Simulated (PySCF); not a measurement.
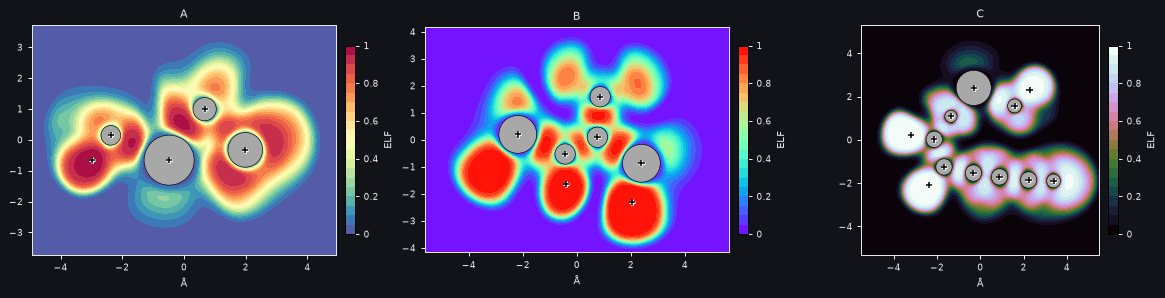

The electron localisation function of 3 systems, each on a plane through atoms (crosses mark nuclei in the plane; grey discs cover the cores).

Level of theory: B3LYP/def2-SVPD, SCF density, gas phase (PySCF).

System 1: C₂H₁₀AlNS, the plane of atoms C3, S2 and Al4. Geometry: GFN2-xTB.

```xyz
15

C    -2.4719   -0.5223   -0.3717
S    -1.5605    0.3058    0.9595
C    -0.3420    1.2437   -0.0935
Al    0.6959   -0.4525    0.2236
N     2.4829   -0.0322   -0.7037
H    -3.1205   -1.2624    0.0862
H    -1.7659   -1.0007   -1.0487
H    -3.0693    0.2162   -0.8999
H    -0.0058    2.0456    0.5796
H    -0.9327    1.7281   -0.8751
H     0.3466   -1.7677   -0.5447
H     1.3035   -0.5393    1.6624
H     3.0796   -0.8168   -0.4634
H     2.4525    0.0511   -1.7164
H     2.9032    0.8115   -0.3218
```

System 2: C₄H₉F₃Si₂ (SMILES C[SiH2]/C=C(/[SiH3])C(F)(F)F), the plane of atoms Si2, C3 and H15. Geometry: PBE0-D3(BJ)/def2-SVP.

```yaml
atoms:
  - { symbol: C, position_ang: [2.8417, -0.0590, 0.3737] }
  - { symbol: Si, position_ang: [1.6464, -0.2028, -1.0659] }
  - { symbol: C, position_ang: [-0.0155, 0.6164, -0.6566] }
  - { symbol: C, position_ang: [-1.0799, 0.1327, 0.0085] }
  - { symbol: Si, position_ang: [-2.6385, 1.1647, 0.2908] }
  - { symbol: C, position_ang: [-1.0940, -1.2718, 0.5465] }
  - { symbol: F, position_ang: [0.1219, -1.7073, 0.9078] }
  - { symbol: F, position_ang: [-1.5719, -2.1388, -0.3488] }
  - { symbol: F, position_ang: [-1.8761, -1.3551, 1.6334] }
  - { symbol: H, position_ang: [2.4475, -0.5926, 1.2502] }
  - { symbol: H, position_ang: [3.8176, -0.4933, 0.1082] }
  - { symbol: H, position_ang: [2.9986, 0.9955, 0.6466] }
  - { symbol: H, position_ang: [2.1752, 0.5558, -2.2423] }
  - { symbol: H, position_ang: [1.4440, -1.6222, -1.4769] }
  - { symbol: H, position_ang: [-0.1150, 1.6467, -1.0272] }
  - { symbol: H, position_ang: [-2.7665, 1.5592, 1.7245] }
  - { symbol: H, position_ang: [-3.8537, 0.3952, -0.1067] }
  - { symbol: H, position_ang: [-2.5060, 2.3876, -0.5537] }
```

System 3: C₅H₇AlN₂O, the plane of atoms O7, C6 and H11. Geometry: GFN2-xTB.

```yaml
atoms:
  - { symbol: N, position_ang: [2.7007, 2.1596, -2.0207] }
  - { symbol: C, position_ang: [2.4626, 1.2019, -1.4241] }
  - { symbol: C, position_ang: [2.1011, 0.1064, -0.7170] }
  - { symbol: C, position_ang: [1.7300, -0.8626, -0.0812] }
  - { symbol: C, position_ang: [1.2269, -1.9335, 0.6483] }
  - { symbol: C, position_ang: [-0.0632, -1.9720, 1.0409] }
  - { symbol: O, position_ang: [-0.9492, -1.0357, 0.7845] }
  - { symbol: Al, position_ang: [-2.0229, 0.2097, 0.4212] }
  - { symbol: N, position_ang: [-0.9420, 1.5141, -0.7601] }
  - { symbol: H, position_ang: [1.9013, -2.7387, 0.8941] }
  - { symbol: H, position_ang: [-0.4241, -2.8250, 1.6112] }
  - { symbol: H, position_ang: [-3.1151, -0.2043, -0.5929] }
  - { symbol: H, position_ang: [-2.3276, 1.1269, 1.6276] }
  - { symbol: H, position_ang: [-1.5036, 2.3446, -0.9304] }
  - { symbol: H, position_ang: [-0.7171, 1.1025, -1.6658] }
  - { symbol: H, position_ang: [-0.0654, 1.8150, -0.3337] }
```

**Which map belongs to which system?**

Panel A is system 1, C₂H₁₀AlNS: the plane holds S, C, Al, N and H. C–Al (2.01 Å): the ELF peaks at about 0.95 between the atoms: a polar covalent bond. Panel B is system 2, C₄H₉F₃Si₂: the plane holds Si, C and H. C–C (1.35 Å): the ELF peaks at about 0.90 between the atoms (a short, multiple covalent bond). Panel C is system 3, C₅H₇AlN₂O: the plane holds N, C, O, Al and H. C–N (1.15 Å): the ELF peaks at about 0.85 between the atoms: a short, multiple covalent bond.

Time and hardware: 3 timed runs behind this (TDDFT B3LYP/def2-SVPD; inputs of 15 to 18 atoms) took 51 s to 16 min of wall time each, on one thread of Arm Neoverse N1. The hosts were shared with other jobs, which can slow a run.
